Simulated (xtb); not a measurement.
**C3H4BrF (SMILES C/C=C(\F)Br) at 3 levels**

Wanted: a comparison of 3 runs (GFN2-xTB, GFN0-xTB, GFN1-xTB) of C3H4BrF. 

The results are computed with xtb 6.7.1.

### 1 The molecule

C3H4BrF: 9 atoms, total charge 0, spin state singlet. SMILES: `C/C=C(\F)Br`. The C1–H6 distance was set to 1.410 Å, away from the relaxed value.

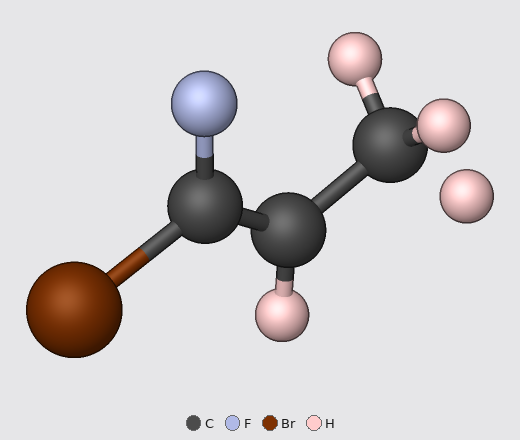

The structure, seen from a chosen angle (carbon dark grey, fluorine light blue, bromine brown, hydrogen pink).

### 2 Energy and gradient at GFN2-xTB (run 1)

File struc.tmol:

```
$coord
     -0.221165986722     -1.951996379884     -0.190410694043  c
     -0.108651693261      0.834215818264      0.279847652070  c
      1.330714901343      2.379822815595     -1.052069115089  c
      2.816417580524      1.600008433007     -2.937826814853  f
      1.544442926039      5.915368113941     -0.546718554842  br
     -1.851119019900     -3.122337783935      1.563502703732  h
      1.652119520620     -2.788408059905     -0.027157254137  h
     -0.903564987585     -2.334609228337     -2.094253072820  h
     -1.250084067058      1.628581092011      1.767137701195  h
$end
```

Run with:

```console
$ xtb struc.tmol --grad --uhf 0 > out.txt
```

The log of the run:

```text
* xtb version 6.7.1
[...]
          :  # basis functions                  30          :
[...]
          :  # electrons                        30          :
[...]
          :  Hamiltonian                  GFN2-xTB          :
[...]
          :  net charge                          0          :
          :  unpaired electrons                  0          :
[...]
   *** convergence criteria satisfied after 12 iterations ***
[...]
         ::                     SUMMARY                     ::
         :::::::::::::::::::::::::::::::::::::::::::::::::::::
         :: total energy             -17.210485196248 Eh    ::
         :: gradient norm              0.103758097279 Eh/a0 ::
         :: HOMO-LUMO gap              4.458920389288 eV    ::
         ::.................................................::
         :: SCC energy               -17.351248307576 Eh    ::
         :: -> isotropic ES            0.013970560624 Eh    ::
         :: -> anisotropic ES          0.002731129259 Eh    ::
         :: -> anisotropic XC          0.001479778236 Eh    ::
         :: -> dispersion             -0.005133457220 Eh    ::
         :: repulsion energy           0.140763111328 Eh    ::
         :: add. restraining           0.000000000000 Eh    ::
         :: total charge               0.000000000000 e     ::
         :::::::::::::::::::::::::::::::::::::::::::::::::::::
[...]
        15        2.0000           -0.4136149             -11.2550 (HOMO)
        16                         -0.2497526              -6.7961 (LUMO)
[...]
     #   Z          covCN         q      C6AA      α(0)
     1   6 c        3.342    -0.070    26.982     8.209
     2   6 c        2.956    -0.055    29.357     8.887
     3   6 c        2.688     0.213    23.482     7.930
     4   9 f        0.849    -0.192    11.145     3.944
     5  35 br       1.050    -0.123   188.432    22.133
     6   1 h        0.510     0.012     4.263     3.511
     7   1 h        0.925     0.069     2.093     2.262
     8   1 h        0.925     0.069     2.091     2.261
     9   1 h        0.926     0.076     2.021     2.223
[...]
molecular dipole:
                 x           y           z       tot (Debye)
 q only:       -0.490      -0.706       0.409
   full:       -0.498      -1.119       0.330       3.224
molecular quadrupole (traceless):
[...]
          | TOTAL ENERGY              -17.210485196248 Eh   |
          | GRADIENT NORM               0.103758097279 Eh/α |
          | HOMO-LUMO GAP               4.458920389288 eV   |
           -------------------------------------------------
[...]
```

Standard error:

```text
normal termination of xtb
```

It took 0.052 s on 1 thread of Intel Xeon Platinum 8259CL at 2.50GHz (Skylake/Cascade Lake), shared host.

### 3 Energy and gradient at GFN0-xTB (run 2)

File mol.xyz:

```xyz
9
start
C     -0.11703600    -1.03295200    -0.10076100
C     -0.05749600     0.44144800     0.14808900
C      0.70418400     1.25934800    -0.55673100
F      1.49038400     0.84668800    -1.55463100
Br     0.81728400     3.13027800    -0.28931100
H     -0.97957000    -1.65227000     0.82737000
H      0.87426400    -1.47556200    -0.01437100
H     -0.47814600    -1.23542200    -1.10823100
H     -0.66151600     0.86180800     0.93512900
```

Run with:

```console
$ xtb --json --grad --gfn 0 -- mol.xyz | tee mol.out
```

The log of the run:

```text
* xtb version 6.7.1
[...]
          :  # basis functions                  34          :
[...]
          :  # electrons                        30          :
[...]
 Zeroth order Hamiltonian       ...        0 min,  0.001 sec ( 10.515%)
[...]
         ::                     SUMMARY                     ::
         :::::::::::::::::::::::::::::::::::::::::::::::::::::
         :: total energy             -16.012332982544 Eh    ::
         :: gradient norm              0.102713791476 Eh/a0 ::
         :: HOMO-LUMO gap              4.240625255145 eV    ::
         ::.................................................::
         :: H0 energy                -16.096917538868 Eh    ::
         :: repulsion energy           0.148322715290 Eh    ::
         :: electrostat energy        -0.048598312593 Eh    ::
         :: -> Gsolv                   0.000000000000 Eh    ::
         ::    -> Gsasa                0.000000000000 Eh    ::
         ::    -> Gshift               0.000000000000 Eh    ::
         :: dispersion energy         -0.002282838019 Eh    ::
         :: short-range corr.         -0.012857008354 Eh    ::
         :: add. restraining           0.000000000000 Eh    ::
         :: total charge              -0.000000000000 e     ::
         :::::::::::::::::::::::::::::::::::::::::::::::::::::
[...]
        15        2.0000           -0.4013413             -10.9211 (HOMO)
        16                         -0.2455012              -6.6804 (LUMO)
[...]
     #   Z          covCN         q      C6AA      α(0)
     1   6 C        3.342    -0.295    35.159     9.370
     2   6 C        2.956    -0.181    34.487     9.602
     3   6 C        2.688     0.343    22.383     7.718
     4   9 F        0.849    -0.223    11.524     3.910
     5  35 Br       1.050    -0.237   187.190    22.075
     6   1 H        0.510     0.110     2.528     2.704
     7   1 H        0.925     0.167     1.283     1.771
     8   1 H        0.925     0.166     1.288     1.775
     9   1 H        0.926     0.151     1.385     1.840
[...]
          | TOTAL ENERGY              -16.012332982544 Eh   |
          | GRADIENT NORM               0.102713791476 Eh/α |
          | HOMO-LUMO GAP               4.240625255145 eV   |
           -------------------------------------------------
[...]
```

Standard error:

```text
normal termination of xtb
```

Run time: 0.068 s. Hardware: 1 thread of Intel Xeon Platinum 8259CL at 2.50GHz (Skylake/Cascade Lake), shared host.

### 4 Energy and forces at GFN1-xTB (run 3)

File start.xyz:

```xyz
9
start
C     -0.117036    -1.032952    -0.100761
C     -0.057496     0.441448     0.148089
C      0.704184     1.259348    -0.556731
F      1.490384     0.846688    -1.554631
Br     0.817284     3.130278    -0.289311
H     -0.979570    -1.652270     0.827370
H      0.874264    -1.475562    -0.014371
H     -0.478146    -1.235422    -1.108231
H     -0.661516     0.861808     0.935129
```

Run with:

```console
$ xtb start.xyz --grad --uhf 0 --gfn 1 --json > start.out 2> xtb.err
```

The log of the run:

```text
* xtb version 6.7.1
[...]
          :  # basis functions                  34          :
[...]
          :  # electrons                        30          :
[...]
          :  Hamiltonian                  GFN1-xTB          :
[...]
          :  net charge                          0          :
          :  unpaired electrons                  0          :
[...]
   *** convergence criteria satisfied after 10 iterations ***
[...]
         ::                     SUMMARY                     ::
         :::::::::::::::::::::::::::::::::::::::::::::::::::::
         :: total energy             -17.459648616200 Eh    ::
         :: gradient norm              0.118207753562 Eh/a0 ::
         :: HOMO-LUMO gap              4.543304634978 eV    ::
         ::.................................................::
         :: SCC energy               -17.595874371206 Eh    ::
         :: -> electrostatic           0.018001166020 Eh    ::
         :: repulsion energy           0.139156847112 Eh    ::
         :: dispersion energy         -0.002931092106 Eh    ::
         :: halogen bond corr.         0.000000000000 Eh    ::
         :: add. restraining           0.000000000000 Eh    ::
         :: total charge               0.000000000000 e     ::
         :::::::::::::::::::::::::::::::::::::::::::::::::::::
[...]
        15        2.0000           -0.4265627             -11.6074 (HOMO)
        16                         -0.2595994              -7.0641 (LUMO)
[...]
     #   Z sym  total        # sym  WBO       # sym  WBO       # sym  WBO
 ---------------------------------------------------------------------------
     1   6 C    3.994 --     2 C    1.022     7 H    0.978     8 H    0.977
                             6 H    0.974
     2   6 C    3.985 --     3 C    1.834     1 C    1.022     9 H    0.970
     3   6 C    3.846 --     2 C    1.834     5 Br   0.994     4 F    0.961
     4   9 F    1.104 --     3 C    0.961
     5  35 Br   1.151 --     3 C    0.994
     6   1 H    1.000 --     1 C    0.974
     7   1 H    1.009 --     1 C    0.978
     8   1 H    1.010 --     1 C    0.977
     9   1 H    1.009 --     2 C    0.970
 ---------------------------------------------------------------------------
[...]
          | TOTAL ENERGY              -17.459648616200 Eh   |
          | GRADIENT NORM               0.118207753562 Eh/α |
          | HOMO-LUMO GAP               4.543304634978 eV   |
           -------------------------------------------------
[...]
```

Standard error:

```text
normal termination of xtb
```

Wall time 0.072 s (1 thread of Intel Xeon Platinum 8259CL at 2.50GHz (Skylake/Cascade Lake), shared host).

### 5 All runs side by side

```csv
run,level,energy (Eh),dipole moment (D),HOMO energy (eV),LUMO energy (eV),wall time
1,GFN2-xTB,-17.210485,3.22,-11.26,-6.80,0.052 s
2,GFN0-xTB,-16.012333,0.56,-10.92,-6.68,0.068 s
3,GFN1-xTB,-17.459649,1.72,-11.61,-7.06,0.072 s
```

### 6 Results

| quantity | value |
| --- | --- |
| run 3: total energy | -17.45965 Eh |
| run 3: dipole moment | 1.72 D |
| run 3: HOMO energy | -11.61 eV |
| run 3: LUMO energy | -7.06 eV |
| run 3: HOMO–LUMO gap | 4.54 eV |
| run 3: dispersion energy | -7.70 kJ/mol |
| run 3: largest force on an atom | 4.643 eV/Å |

**Reading.** The dipole moment (its size) runs from 0.56 D (GFN0-xTB) to 3.22 D (GFN2-xTB). The HOMO–LUMO gap runs from 4.24 eV (GFN0-xTB) to 4.54 eV (GFN1-xTB). Force-field and semi-empirical energies have zeros of their own, so their totals don't compare. All runs together took 0.19 s, the longest 0.072 s.
